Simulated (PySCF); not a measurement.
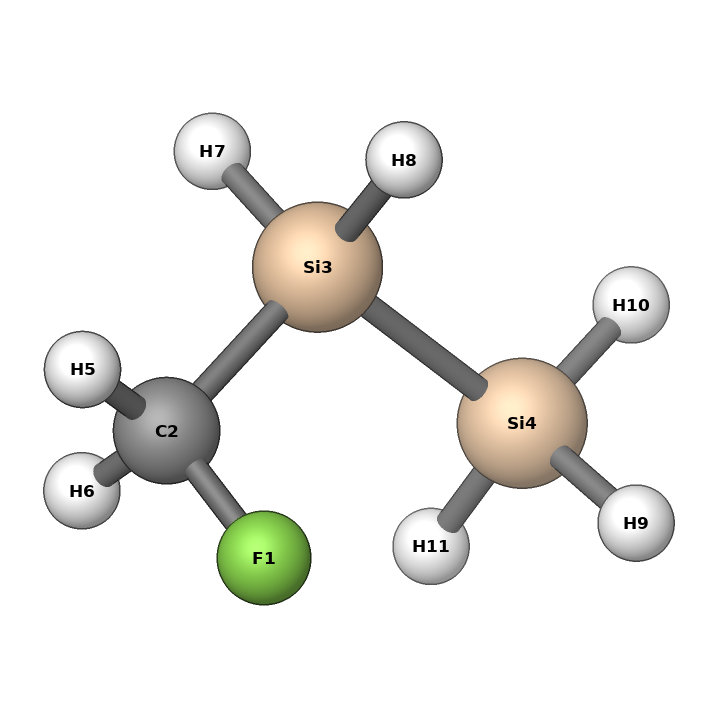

The geometry was computed by an optimisation with PBE0-D3(BJ)/def2-SVP. No frequency run is at hand to confirm it as a minimum. Properties computed with B3LYP/pcJ-1 indirect spin-spin coupling, non-relativistic, gas phase (PySCF 2.14.0). Isotopes: 13C, 19F, 1H, 29Si.

Give the spin–spin coupling constants of these pairs, with the number of bonds between them: Si3/H7, Si3/H8, Si4/H10, Si4/H11, F1/H5, F1/Si3, F1/H6, Si3/H5, Si3/H10, Si3/H6, Si4/H7, Si4/H8, F1/Si4.

| pair | bonds apart | J (Hz) |
| --- | --- | --- |
| Si3, H7 | 1 | −197.8 |
| Si3, H8 | 1 | −210.0 |
| Si4, H10 | 1 | −208.6 |
| Si4, H11 | 1 | −208.5 |
| F1, H5 | 2 | 56.1 |
| F1, Si3 | 2 | −32.0 |
| F1, H6 | 2 | 54.6 |
| Si3, H5 | 2 | 1.3 |
| Si3, H10 | 2 | −9.1 |
| Si3, H6 | 2 | −0.7 |
| Si4, H7 | 2 | −7.6 |
| Si4, H8 | 2 | −11.0 |
| F1, Si4 | 3 | −7.6 |

Density functionals are unreliable for couplings to fluorine, so those rows may be far off.

The B3LYP/pcJ-1 indirect spin-spin coupling run behind this (11 atoms in its input) took 21 s of wall time on one thread of Arm Neoverse V1, with a peak memory of 0.85 GiB. The host was shared with other jobs.
